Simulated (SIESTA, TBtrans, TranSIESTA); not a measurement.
# Green-function transport: K chain with one Li atom in line, part 2 of 4

How does K chain with one Li atom in line carry current as the voltage rises? The current runs along the third cell vector; the first and last atoms are layers of the leads.

SIESTA 5.4.2, TranSIESTA 5.4.2 and TBtrans 5.4.2; PBE, numerical atomic orbitals (SZP), PseudoDojo norm-conserving files converted to PSML; Green functions with half-infinite leads (the session's first sound run).

So far. Step 2 (One principal layer of the lead): SIESTA lists orbital radii in bohr. The longest on the lead's atoms, 10.01 bohr, is 5.30 Å, so two such orbitals overlap up to 10.60 Å; the nearest atoms of layers two apart are 12.30 Å apart. The projectors of the pseudopotentials let the Hamiltonian reach a little farther than the overlap. Step 3 (Self-consistent junction, 0 V): The open region is not held to a fixed charge; it ends 0.0015 electron over neutrality, which is small.

### Step 4. T(E) at 0 V

This step: PBE, numerical atomic orbitals (SZP), PseudoDojo norm-conserving files converted to PSML; open system by non-equilibrium Green functions (TBtrans 5.4.2).

With the Hamiltonian fixed, the transmission follows on an energy grid along the real axis; no further self-consistency is needed.

TBT.fdf

```
TS.Voltage 0 eV
%block TBT.k
  1 0 0 0.0
  0 1 0 0.0
  0 0 1 0.0
%endblock TBT.k
%block TBT.Contour.line
  from -2.0125 eV to 2.0125 eV
  delta 0.025 eV
  method mid-rule
%endblock TBT.Contour.line
TBT.T.Bulk true
TBT.DOS.Gf true
TBT.T.Eig 3
TBT.Elecs.Eta 0.0001 eV
TBT.DOS.A true
TBT.Current.Orb true
%include DEV.fdf
```

Command:

```
OMP_NUM_THREADS=1 mpirun -n 4 tbtrans TBT.fdf > main.tbt0.out
```

Log:

```text
[set-up: chosen lines alone; mixer, timer, moment and ruler lines and repeats of a warning are left out throughout]
                           *  WELCOME TO TBtrans  *
reinit: Reading from file TBT.fdf
reinit: System Label: DEV
tbt: Number of transport k-points = 1
tbt: Electronic temperature (reference)             =  300.0000 K
tbt: No applied bias
tbt:           >> Electrodes <<
tbt: >> Left
tbt:   Chemical shift                               =    0.000000 eV
tbt:   Electronic temperature                       =  300.000000 K
tbt:   Electrode self-energy imaginary Eta          =  0.1000E-03 eV
tbt: >> Right
tbt:   Chemical shift                               =    0.000000 eV
tbt:   Electronic temperature                       =  300.000000 K
tbt:   Electrode self-energy imaginary Eta          =  0.1000E-03 eV
ts:              >> TBtrans contour <<
 Left principal cell is perfect!
 Right principal cell is perfect!
Region (5): [A]-device
  [ 3 -- 7 ]
  [ 1 -- 2 ]
  [ 3 -- 4 ]
  [ 8 -- 9 ]
  [ 6 -- 7 ]
Region (4): [TRI] device region
tbt: [memory] sum of electrode and sparse: 139.074 kB
tbt: Estimated file size of DEV.TBT.nc: 1.088 MB
[...]
Currents (ensure entire Fermi function window):
Left -> Right, V [V] / I [A]:  0.00000     V /  0.00000     A
Left -> Right, V [V] / P [W]:  0.00000     V /  0.00000     W
```

It took 0.64 s on 4 MPI ranks of Arm Neoverse V2, shared host; peak memory 0.19 GiB.

Numbers from this step:

```yaml
transmission_at_the_fermi_level: 0.9248
open_channels_of_the_lead: 0.9996
conductance: 0.9243 G₀
thermopower: -1.128 μV/K
```

One spin; set to 0 where a lead has no channel. Table of transmission by energy, zero at the Fermi level:

```csv
energy (eV),transmission
-2.0000,0
-1.7500,0
-1.5000,0
-1.2500,0
-1.0000,0
-0.7500,0
-0.5000,0.604
-0.2500,0.860
0.0000,0.925
0.2500,0.953
0.5000,0.981
0.7500,0.999
1.0000,0.995
1.2500,0.982
1.5000,0.983
1.6000,1.28
1.7500,0.624
2.0000,0.948
```

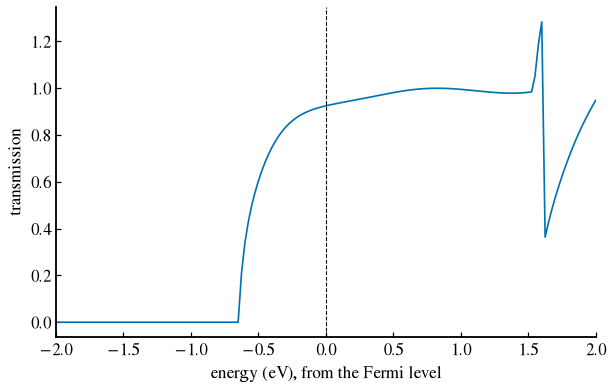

Transmission, plotted against energy.

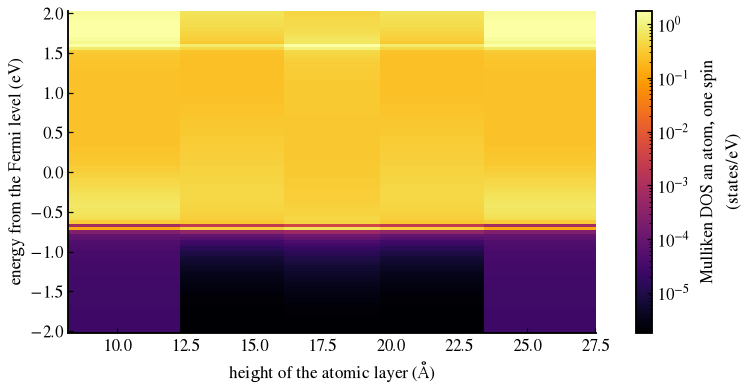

Mulliken DOS an atom, one spin over height of the atomic layer and energy from the Fermi level.

One spin. The open channels of the lead by energy, zero at the Fermi level:

```csv
energy (eV),open channels of the lead
-0.800,9.3e-9
-0.600,0.999
-0.400,0.999
-0.200,0.999
0.000,1.000
0.200,1.000
0.400,1.000
0.600,1.000
0.800,1.000
1.000,1.000
1.200,1.000
1.400,1.000
1.600,3.00
1.800,2.00
2.000,2.00
```

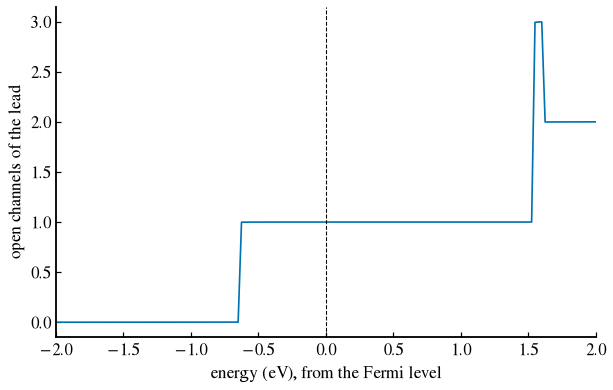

Open channels of the lead, plotted against energy.

The density of states, device has structure finer than the step of the table below, so its rows give means over 0.2 eV, whole bins alone (the curve runs from -2 to 2 eV). Peaks (eV: height): -0.70: 1.60, -0.42: 2.64, 1.60: 6.82, 1.82: 5.01.

One spin; device region. Table of density of states, device by energy, zero at the Fermi level; means over each step:

```csv
energy (eV),"density of states, device (states/eV)"
-1.0,1.1e-4
-0.8,0.102
-0.6,1.61
-0.4,2.59
-0.2,2.25
0.0,1.84
0.2,1.57
0.4,1.42
0.6,1.36
0.8,1.31
1.0,1.27
1.2,1.26
1.4,1.38
1.6,4.01
1.8,4.92
```

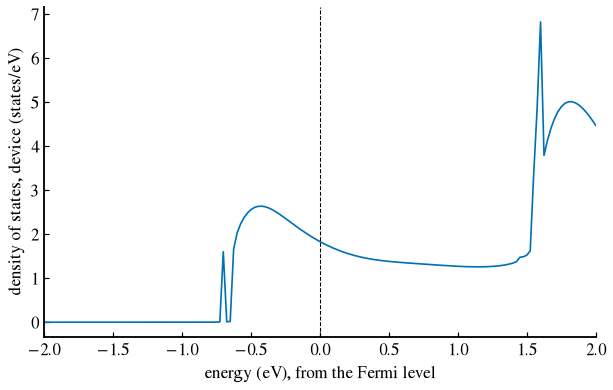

Density of states, device against energy.

The eigenchannel transmission by energy, zero at the Fermi level:

```csv
energy (eV),channel 1,channel 2,channel 3
-1.000,1.5e-11,4.4e-14,0
-0.500,0.604,6.8e-12,0
0.000,0.925,6.9e-12,0
0.500,0.981,6.8e-12,0
1.000,0.995,6.6e-12,0
1.500,0.983,5.0e-8,5.0e-8
2.000,0.474,0.474,7.5e-8
```

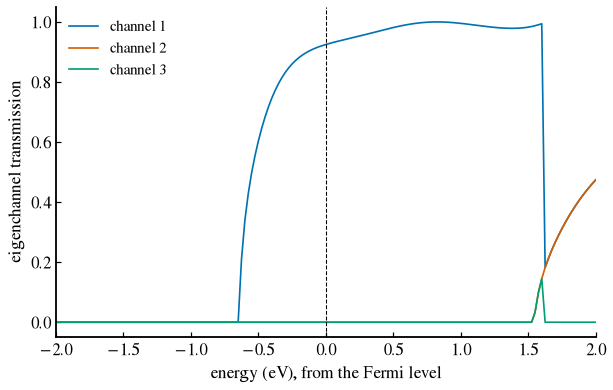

Eigenchannel transmission against energy.

The conductance is 0.924 G0. At the Fermi level one eigenchannel carries it, with T = 0.92. By hand: With G0 = 2e²/h = 77.48 µS, G = 0.924 × 77.48 µS = 71.6 µS, a resistance of 14.0 kΩ. Mott's formula S = −(π²k²T/3e) d ln T/dE has the factor 7.33 µV/K × eV at 300 K; T(−0.05 eV) = 0.9174 and T(+0.05 eV) = 0.9311 give a slope of 0.148 per eV and S ≈ -1.08 µV/K, against -1.13 from the full integral. The shot noise follows from the channels: F = ΣT(1 − T)/ΣT = 0.0695 / 0.925 = 0.075.

### Step 5. Self-consistent junction under bias, bias 0.25 V

This step: PBE, numerical atomic orbitals (SZP), PseudoDojo norm-conserving files converted to PSML; open system by non-equilibrium Green functions (TranSIESTA 5.4.2).

The lower lead's level is set to +0.125 eV and the upper one's to -0.125 eV. The run starts from the density of the voltage before, since a large jump in bias often fails to converge.

DEV.fdf

```
SystemLabel DEV
NumberOfAtoms 9
NumberOfSpecies 2
%block ChemicalSpeciesLabel
  1 19 K
  2 3 Li
%endblock ChemicalSpeciesLabel
LatticeConstant 1.0 Ang
%block LatticeVectors
  9.000000 0.000000 0.000000
  0.000000 9.000000 0.000000
  0.000000 0.000000 35.721200
%endblock LatticeVectors
AtomicCoordinatesFormat Ang
%block AtomicCoordinatesAndAtomicSpecies
  4.500000 4.500000 2.050000 1
  4.500000 4.500000 6.150000 1
  4.500000 4.500000 10.250000 1
  4.500000 4.500000 14.350000 1
  4.500000 4.500000 17.860600 2
  4.500000 4.500000 21.371200 1
  4.500000 4.500000 25.471200 1
  4.500000 4.500000 29.571200 1
  4.500000 4.500000 33.671200 1
%endblock AtomicCoordinatesAndAtomicSpecies
XC.Functional GGA
XC.Authors PBE
PAO.BasisSize SZP
PAO.EnergyShift 0.01 Ry
PAO.SplitNorm 0.15
Mesh.Cutoff 300 Ry
ElectronicTemperature 300 K
Spin non-polarized
MaxSCFIterations 120
SCF.MustConverge true
SCF.DM.Tolerance 0.002
SCF.H.Tolerance 0.03 eV
TS.SCF.DM.Tolerance 0.0001
TS.SCF.H.Tolerance 3.675e-04 Ry
SCF.Mixer.Method Pulay
SCF.Mixer.Weight 0.1
SCF.Mixer.History 4
WriteMullikenPop 1
PAO.Polarization.NonPerturbative true
%block kgrid.MonkhorstPack
  1 0 0 0.0
  0 1 0 0.0
  0 0 5 0.0
%endblock kgrid.MonkhorstPack
%block TS.Elecs
  Left
  Right
%endblock TS.Elecs
%block TS.Elec.Left
  HS ELEC.TSHS
  DM-init bulk
  chemical-potential Left
  semi-inf-direction -A3
  electrode-position 1
  bulk true
  Eta 0.0001 eV
  Out-of-core true
  tbt.Out-of-core false
%endblock TS.Elec.Left
%block TS.Elec.Right
  HS ELEC.TSHS
  DM-init bulk
  chemical-potential Right
  semi-inf-direction +A3
  electrode-position end -1
  bulk true
  Eta 0.0001 eV
  Out-of-core true
  tbt.Out-of-core false
%endblock TS.Elec.Right
%block TS.ChemPots
  Left
  Right
%endblock TS.ChemPots
%block TS.ChemPot.Left
  mu V/2
  contour.eq
    begin
      C-Left
      T-Left
    end
%endblock TS.ChemPot.Left
%block TS.Contour.C-Left
  part circle
  from -70.0 eV + V/2 to -10 kT + V/2
  points 40
  method g-legendre
%endblock TS.Contour.C-Left
%block TS.Contour.T-Left
  part tail
  from prev to inf
  points 10
  method g-fermi
%endblock TS.Contour.T-Left
%block TS.ChemPot.Right
  mu -V/2
  contour.eq
    begin
      C-Right
      T-Right
    end
%endblock TS.ChemPot.Right
%block TS.Contour.C-Right
  part circle
  from -70.0 eV - V/2 to -10 kT - V/2
  points 40
  method g-legendre
%endblock TS.Contour.C-Right
%block TS.Contour.T-Right
  part tail
  from prev to inf
  points 10
  method g-fermi
%endblock TS.Contour.T-Right
TS.Elecs.Neglect.Principal true
TS.Contours.Eq.Pole 2.5 eV
%block TS.Contours.nEq
  neq
%endblock TS.Contours.nEq
%block TS.Contour.nEq.neq
  part line
  from -|V|/2 - 5 kT to |V|/2 + 5 kT
  delta 0.02 eV
  method mid-rule
%endblock TS.Contour.nEq.neq
SaveElectrostaticPotential true
DM.UseSaveDM true
SolutionMethod transiesta
TS.Voltage 0.25 eV
TS.SCF.dQ.Converge false
TS.Contours.nEq.Eta 0.005 eV
```

Command:

```
OMP_NUM_THREADS=1 mpirun -n 4 siesta DEV.fdf > main.scf0.25.out
```

Log:

```text
[set-up: chosen lines alone; mixer, timer, moment and ruler lines and repeats of a warning are left out throughout]
                           *  WELCOME TO SIESTA  *
reinit: Reading from file DEV.fdf
reinit: System Label: DEV
Semicore shell(s) with  8 electrons included in the valence for K
Semicore shell(s) with  2 electrons included in the valence for Li
# WARNING: This information might be incomplete!
siesta: System type = bulk
initatomlists: Number of atoms, orbitals, and projectors:      9    69   152
redata: Spin configuration                          = none
redata: Mesh Cutoff                                 =   300.0000 Ry
redata: Max. number of SCF Iter                     =      120
Total number of electrons:    75.000000
siesta: k-grid: Number of k-points = 3
ts: Voltage                                         =    0.2500 Volts
ts: Electronic temperature                          =  300.000000 K
ts: Solution method                                 =    BTD
ts:           >> Electrodes <<
ts: >> Left
ts:   Semi-infinite direction for electrode         = negative wrt. E3
ts:   Chemical shift                                =    0.125000 eV
ts:   Electronic temperature                        =  300.000000 K
ts:   Bulk H, S in electrode region                 =    T
ts: >> Right
ts:   Semi-infinite direction for electrode         = positive wrt. E3
ts:   Chemical shift                                =   -0.125000 eV
ts:   Electronic temperature                        =  300.000000 K
ts:   Bulk H, S in electrode region                 =    T
ts:            >> Residual contour <<
ts:    Number of poles                              =   16
ts:    Number of poles                              =   16
ts:          >> Equilibrium contour <<
ts:         >> non-Equilibrium contour <<
 Left principal cell is perfect!
 Right principal cell is perfect!
Attempting to read DM, EDM from TSDE file... Succeeded...
                     *  WELCOME TO TRANSIESTA  *
InitMesh: MESH = 96 x 96 x 384 = 3538944
InitMesh: Mesh cutoff (required, used) =   300.000   314.456 Ry
[...]
transiesta: Charge distribution, target =     75.00000
Total charge                  [Q]  :     75.00156
Device                        [D]  :     38.75602
Left                          [E1] :    17.73818
Left                 / device [C1] :     0.25368
Right                         [E2] :    17.73818
Right                / device [C2] :     0.25368
Other                         [O]  :      0.26182
Excess charge                [dQ]  :  1.56468E-03
ts-q:         D        E1        C1        E2        C2         dQ
ts-q:    38.728    17.738     0.239    17.738     0.255 -0.395E-01
[...]
iscf     Eharris(eV)        E_KS(eV)     FreeEng(eV)     dDmax    Ef(eV) dHmax(eV)
ts-scf:    1    -8309.192065    -8309.345963    -8309.345963  0.051105 -2.325368  0.230189
ts-q:    38.767    17.738     0.241    17.738     0.257  0.333E-02
ts-scf:    2    -8309.607431    -8309.479500    -8309.479500  0.013658 -2.325368  0.093865
ts-q:    38.754    17.738     0.240    17.738     0.259 -0.841E-02
ts-scf:    3    -8309.424111    -8309.451725    -8309.451725  0.003900 -2.325368  0.040546
ts-q:    38.760    17.738     0.239    17.738     0.262 -0.473E-03
ts-scf:    4    -8309.505743    -8309.478705    -8309.478705  0.002370 -2.325368  0.023651
ts-q:    38.759    17.738     0.239    17.738     0.262 -0.213E-02
ts-scf:    5    -8309.467970    -8309.473382    -8309.473382  0.000629 -2.325368  0.019558
ts-q:    38.759    17.738     0.239    17.738     0.262 -0.229E-02
ts-scf:    6    -8309.470494    -8309.471926    -8309.471926  0.000469 -2.325368  0.013826
ts-q:    38.758    17.738     0.239    17.738     0.262 -0.347E-02
ts-scf:    7    -8309.460362    -8309.466154    -8309.466154  0.000832 -2.325368  0.005282
ts-q:    38.758    17.738     0.238    17.738     0.262 -0.368E-02
ts-scf:    8    -8309.463115    -8309.464637    -8309.464637  0.000436 -2.325368  0.002707
ts-q:    38.758    17.738     0.238    17.738     0.262 -0.337E-02
ts-scf:    9    -8309.467020    -8309.465828    -8309.465828  0.000196 -2.325368  0.001155
ts-q:    38.758    17.738     0.238    17.738     0.262 -0.332E-02
ts-scf:   10    -8309.466444    -8309.466132    -8309.466132  0.000078 -2.325368  0.000591
SCF Convergence by DM+H criterion
max |DM_out - DM_in|         :     0.0000778629
max |H_out - H_in|      (eV) :     0.0005912466
     Q(TS) - Q(dev)          :    -0.0033208715
SCF cycle converged after 10 iterations
[...]
siesta: E_KS(eV) =            -6726.4975
[...]
Max    0.098854    constrained
[...]
Max    0.098854    constrained
[...]
transiesta: Charge distribution, target =     75.00000
Total charge                  [Q]  :     74.99668
Device                        [D]  :     38.75832
Left                          [E1] :    17.73818
Left                 / device [C1] :     0.23837
Right                         [E2] :    17.73818
Right                / device [C2] :     0.26181
Other                         [O]  :      0.26182
Excess charge                [dQ]  : -3.32087E-03
[...]
siesta: Final energy (eV):
siesta:  Band Struct. =   -1546.365072
siesta:       Kinetic =    2383.879837
siesta:       Hartree =    3720.522338
siesta:         Edftu =       0.000000
siesta:       Eso     =       0.000000
siesta:    Ext. field =       0.000000
siesta:         Exch. =   -1332.110762
siesta:         Corr. =     -95.213433
siesta:     Bulk bias =       0.000000
siesta:   Exch.-corr. =   -1427.324194
siesta:  Ion-electron =  -10040.634899
siesta:       Ion-ion =   -1362.940554
siesta:       Ekinion =       0.000000
siesta: D3 dispersion =       0.000000
siesta:         Total =   -6726.497472
ts:         E-dN  =      -0.039563
ts:     Band Stru =    -824.400365
ts:       Kinetic =    1262.806292
ts:      Ion-elec =  -10502.530013
ts:         Total =   -8309.466132
siesta:         Fermi =      -2.325368
siesta: Atomic forces (eV/Ang):
siesta:      1    0.000000    0.000000   -0.022829
siesta:      2    0.000000    0.000000    0.093491
siesta:      3    0.000000    0.000000   -0.098854
siesta:      4    0.000000    0.000000    0.019255
siesta:      5   -0.000000   -0.000000    0.012217
siesta:      6    0.000000   -0.000000   -0.042763
siesta:      7    0.000000    0.000000   -0.069744
siesta:      8    0.000000   -0.000000    0.084661
siesta:      9    0.000000    0.000000    0.008618
siesta: ----------------------------------------
siesta:    Tot    0.000000    0.000000   -0.015948
[...]
WARNING: BASIS_ENTHALPY and BASIS_HARRIS_ENTHALPY files are deprecated. They will be removed in future releases.
[...]
Mulliken Atomic Populations:
Atom #   charge [q] valence [e]  Species
     1     0.000059    8.999941  K
     2     0.011665    8.988335  K
     3    -0.004133    9.004133  K
     4     0.070030    8.929970  K
     5    -0.149459    3.149459  Li
     6     0.084745    8.915255  K
     7    -0.009594    9.009594  K
     8    -0.000323    9.000323  K
     9     0.000330    8.999670  K
--------------------
 Total     0.003321
dhscf: Vacuum level (max, mean) =    0.316160    0.013514 eV
[...]
Job completed
Job completed
```

Run time: 13 s. Hardware: 4 MPI ranks; peak memory 1.2 GiB.

This step gave:

| Property | Result |
| --- | --- |
| excess charge of the open region | -0.00332 e |

Electrostatic, mean over the points within 1.5 Å of the atoms' projections. Potential energy less that at 0 V, bias 0.25 V against z:

```csv
z (Å),"potential energy less that at 0 V, bias 0.25 V (eV)"
0,0.125
2,0.112
4,0.0999
6,0.0949
8,0.0544
10,0.0255
12,0.0333
14,0.0117
16,-0.0306
18,0.00154
20,0.0158
22,-0.0330
24,-0.0494
26,-0.0496
28,-0.0921
30,-0.106
32,-0.107
34,-0.116
```

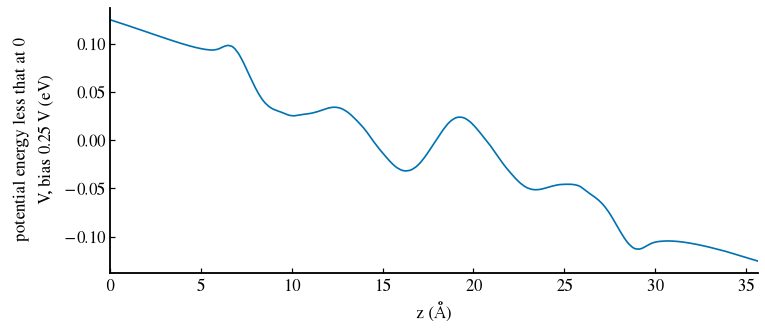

Potential energy less that at 0 V, bias 0.25 V against z.

The open region is not held to a fixed charge; it ends 0.0033 electron under neutrality, which is small. Over a third of the bias falls in the electrode layers or within 2 Å of them; a longer scattering region was not tried.

### Step 6. Transmission and current under bias, bias 0.25 V

This step: PBE, numerical atomic orbitals (SZP), PseudoDojo norm-conserving files converted to PSML; open system by non-equilibrium Green functions (TBtrans 5.4.2).

The transmission is formed anew from the Hamiltonian under bias, and the current is its integral weighted by the difference of the leads' Fermi functions.

Changes to TBT.fdf since step 4:

```diff
@@ -1,2 +1,2 @@
-TS.Voltage 0 eV
+TS.Voltage 0.25 eV
 %block TBT.k
```

Command:

```
OMP_NUM_THREADS=1 mpirun -n 4 tbtrans TBT.fdf > main.tbt0.25.out
```

Log:

```text
[set-up: chosen lines alone; mixer, timer, moment and ruler lines and repeats of a warning are left out throughout]
                           *  WELCOME TO TBtrans  *
reinit: Reading from file TBT.fdf
reinit: System Label: DEV
tbt: Number of transport k-points = 1
tbt: Electronic temperature (reference)             =  300.0000 K
tbt: Voltage                                        =    0.2500 Volts
tbt:           >> Electrodes <<
tbt: >> Left
tbt:   Chemical shift                               =    0.125000 eV
tbt:   Electronic temperature                       =  300.000000 K
tbt:   Electrode self-energy imaginary Eta          =  0.1000E-03 eV
tbt: >> Right
tbt:   Chemical shift                               =   -0.125000 eV
tbt:   Electronic temperature                       =  300.000000 K
tbt:   Electrode self-energy imaginary Eta          =  0.1000E-03 eV
ts:              >> TBtrans contour <<
 Left principal cell is perfect!
 Right principal cell is perfect!
Region (5): [A]-device
  [ 3 -- 7 ]
  [ 1 -- 2 ]
  [ 3 -- 4 ]
  [ 8 -- 9 ]
  [ 6 -- 7 ]
Region (4): [TRI] device region
tbt: [memory] sum of electrode and sparse: 139.074 kB
tbt: Estimated file size of DEV.TBT.nc: 1.088 MB
[...]
Currents (ensure entire Fermi function window):
Left -> Right, V [V] / I [A]: 0.250000     V / 0.885987E-05 A
Left -> Right, V [V] / P [W]: 0.250000     V / -.109701E-05 W
```

Elapsed: 0.64 s, on 4 MPI ranks; peak memory 0.19 GiB.

Numbers from this step:

| Quantity | Value |
| --- | --- |
| transmission at the Fermi level | 0.9156 |
| current | 1.77e-5 A, both spins |

One spin; bias 0.25 V; set to 0 where a lead has no channel. Table of transmission by energy, zero at the mean Fermi level:

```csv
energy (eV),transmission
-2.0000,0
-1.7500,0
-1.5000,0
-1.2500,0
-1.0000,0
-0.7500,0
-0.5000,0.604
-0.2500,0.867
0.0000,0.916
0.2500,0.950
0.5000,0.983
0.7500,0.999
0.8250,1.000
1.0000,0.996
1.2500,0.988
1.5000,0.00397
1.7500,0.767
2.0000,0.951
```

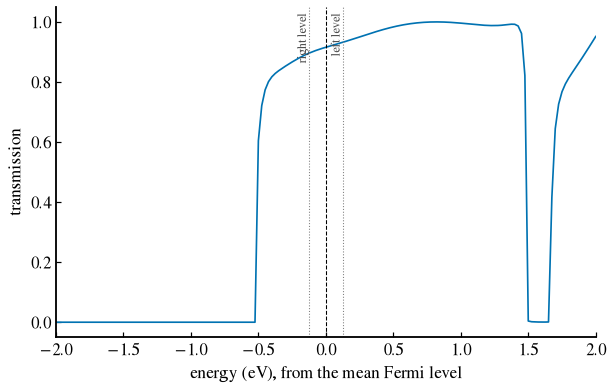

Transmission against energy.

The current is 17.7 μA for both spins, so I/V is 0.915 G0. TBtrans prints one spin, half of that. By hand: Landauer's sum over the window from -0.125 to 0.125 eV: T at five even points is 0.896, 0.907, 0.916, 0.924, 0.932, Simpson's rule gives a mean of 0.915, and I ≈ 77.48 µS × 0.915 × 0.25 V = 17.7 μA, with sharp Fermi edges.

(Part 2 of 4 ends here.)

[Logs are printed without paths, hosts, clocks, repeated set-up lines and the standing remarks that a program may print on its own settings, such as how far it seeks lower states.]

[Hosts, paths, dates, database ids (printed as entryN), source tags and the programs' standing remarks are cut or masked in the printed files.]

[The hand estimate by Mott's formula is printed only where it lies within 25 % of the full integral.]
